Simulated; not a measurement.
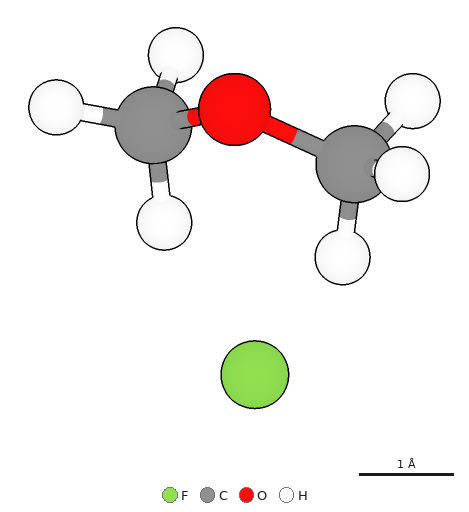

This is the input geometry for a relaxation of C2H6FO (charge −1). A ball-and-stick model, seen at a tilt.

Theory: RKS PBE0-D4/def2-TZVPD.

Input
```yaml
crystal:
  periodic: [false, false, false]
  atoms:
    - {symbol: F, position_ang: [-0.531173, -0.157706, -2.362474]}
    - {symbol: C, position_ang: [1.187284, -0.248776, 0.058678]}
    - {symbol: O, position_ang: [0.330724, 0.576619, 0.847412]}
    - {symbol: C, position_ang: [-1.040011, 0.350410, 0.520804]}
    - {symbol: H, position_ang: [1.211858, -1.292920, 0.465745]}
    - {symbol: H, position_ang: [2.209613, 0.177076, 0.132610]}
    - {symbol: H, position_ang: [0.818271, -0.277568, -1.004640]}
    - {symbol: H, position_ang: [-1.410886, -0.588754, 1.007597]}
    - {symbol: H, position_ang: [-1.618376, 1.205164, 0.929281]}
    - {symbol: H, position_ang: [-1.157304, 0.256454, -0.594913]}
basis:
  gaussian: {orbitals: def2-TZVPD}
total_charge: -1
hamiltonian: {xc: pbe0, dispersion: d4}
relax: {f_tol: 0.005, max_steps: 200}
```

Run as
```bash
dft run in.yaml --threads 4 --pin off --events-out ev --progress --plain --max-ram 9574MiB
```

What does the optimiser find from here?

The energy falls by 0.033 eV in 6 geometry steps. Largest force component: 0.52 eV/Å at the start, 0.0018 eV/Å at the end. The largest move after the best rigid fit is that of H5, 0.040 Å. Largest moves by element: H 0.040 Å, O 0.023 Å, C 0.015 Å, F 0.010 Å. Near-neighbour distances that change, for instance: C2–H7 1.126 → 1.107 Å, C2–H5 1.121 → 1.105 Å, C2–H6 1.110 → 1.095 Å, C2–O3 1.427 → 1.414 Å.

History of the run:

```
step  E − E(0), eV  largest force component, eV/Å
   0        0.0000                         0.5246
   1       -0.0289                         0.1833
   2       -0.0327                         0.0533
   3       -0.0330                         0.0210
   4       -0.0331                         0.0065
   5       -0.0331                         0.0077
   6       -0.0331                         0.0018
```

The structure at the end:

```xyz
10

F    -0.5341   -0.1564   -2.3721
C     1.1733   -0.2443    0.0603
O     0.3308    0.5909    0.8290
C    -1.0261    0.3468    0.5166
H     1.1780   -1.2711    0.4689
H     2.1887    0.1583    0.1401
H     0.8263   -0.2751   -0.9900
H    -1.3727   -0.5856    0.9980
H    -1.6078    1.1785    0.9279
H    -1.1564    0.2579   -0.5787
```

The PBE0-D4/def2-TZVPD relaxation behind this (10 atoms in its input) took 18 s (wall time) on 4 threads of Arm Neoverse V2. The host was shared with other jobs. The program was a development build.
